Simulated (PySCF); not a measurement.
# Al$_{3}$Cl$_{3}$H$_{3}$P$_{3}$: what the fields show

| atom | x (Å) | y (Å) | z (Å) |
| --- | --- | --- | --- |
| Al | -1.7612 | 0.3035 | -0.4775 |
| Cl | -3.2396 | 1.6572 | 0.1472 |
| P | -1.6013 | -1.7610 | 0.5537 |
| Al | 0.6508 | -1.6315 | 0.0106 |
| Cl | 1.1836 | -2.8377 | -1.6436 |
| P | 2.3819 | -0.3265 | 0.8504 |
| Al | 1.1626 | 1.3997 | -0.0784 |
| Cl | 0.8980 | 3.1929 | 0.9864 |
| P | -0.1734 | 1.1376 | -1.9594 |
| H | -1.4917 | -1.0326 | 1.7873 |
| H | 1.7378 | -0.0140 | 2.0945 |
| H | 0.3679 | -0.1702 | -2.2202 |

Geometry: PBE0-D3(BJ)/def2-SVP.

Method: PBE0/pcSseg-1 Al:pcSseg-2, SCF density, gas phase, non-relativistic in PySCF 2.14.0.

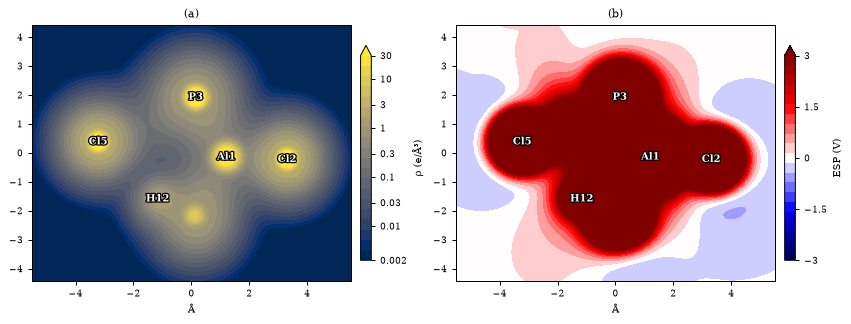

Figure 1. (a) total electron density; (b) electrostatic potential on the plane of atoms Cl2, Al1 and P3.

Question: What does the map show?

Answer: Atoms in the plane: Al, Cl, P and H.
Al–Cl (2.10 Å): ρ at the midpoint is about 0.77 e/Å³.
Al–P (2.31 Å): ρ at the midpoint is about 0.58 e/Å³.
In this plane, outside the dense part of the molecule, the potential is most negative (−0.5 V) near Cl2.

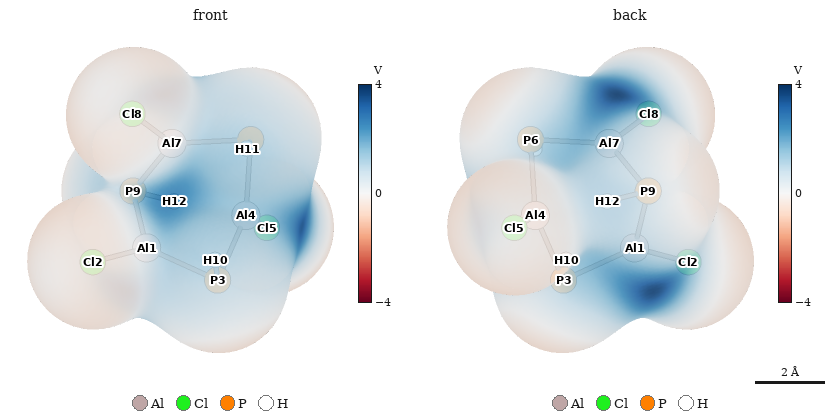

Figure 2. The electrostatic potential painted on the density surface at 0.002 e/bohr³, seen from the front and from behind; the colour scale runs from red (negative) to blue (positive).

Question: Where is the surface potential most negative and most positive?

Answer: The most negative region (about −0.5 V, or −12 kcal/mol for a unit charge) lies over Cl2, P3, Cl5 and Cl8, the most positive (about +3.5 V, or +81 kcal/mol for a unit charge) over Al1 and Al7.

Question: How polar is the molecule by this calculation?

Answer: Its dipole moment is 1.15 D.

Time and hardware: the PBE0/pcSseg-1 Al:pcSseg-2 NMR shielding run behind this (12 atoms in its input) needed 3 min on one thread of Arm Neoverse N1, with a peak memory of 1.6 GiB. The host was shared, so the time is rough.
